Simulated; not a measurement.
# SnSeS: zone-centre modes as displacements

A single layer of SnSeS with a hexagonal cell, 3.0 Å from its lowest to its highest nuclei, with a = 3.694 Å in the plane. The arrows show how the atoms move in two of the vibrations at the zone centre; half a period later all arrows turn round. Modes computed with LDA by linear response (a plane-wave cutoff of 420 eV and 12 × 12 × 1 k-points).

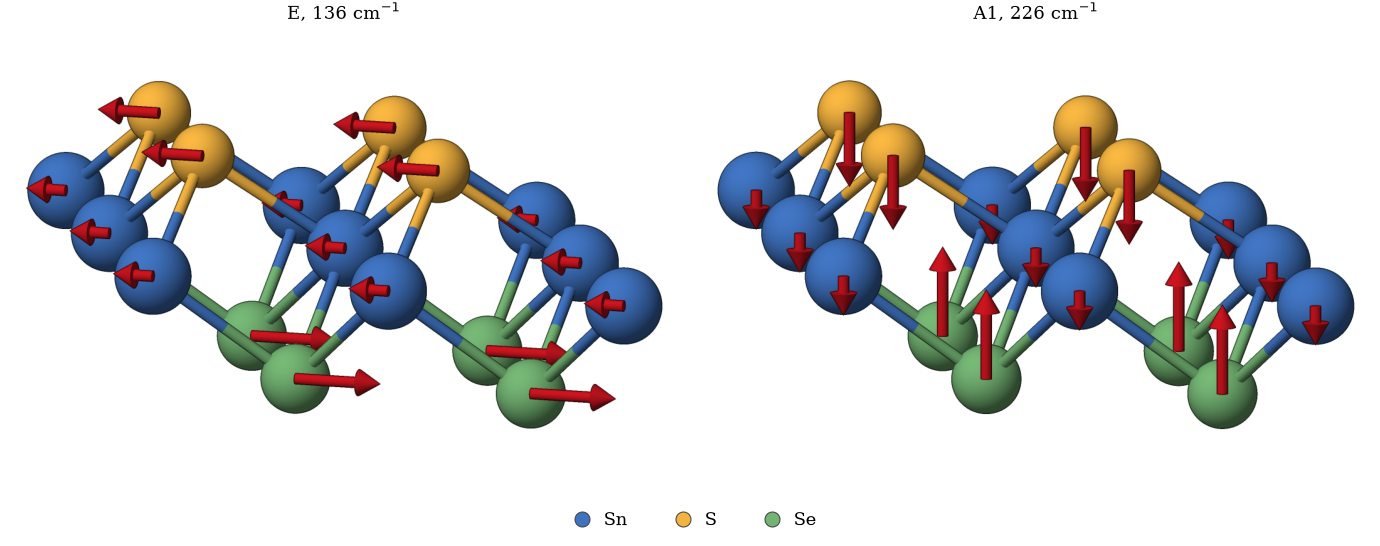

- The E mode at 136 cm⁻¹ is twofold, so the motion can also point elsewhere; in it Se has 65 % of the kinetic energy. It is active in infrared absorption and Raman scattering.
- The A1 mode at 226 cm⁻¹: Se has 64 % of the kinetic energy. It is seen in Raman scattering.

Away from the zone centre this structure has imaginary frequencies with LDA, so it isn't stable at this level.

The run (DFPT phonons and Raman tensors, LDA, SnSeS, 3 atoms, k-mesh 12×12×1, cutoff 420 eV) took 3.5 min on 8 threads of Intel Xeon 6975P-C (Granite Rapids), shared host.
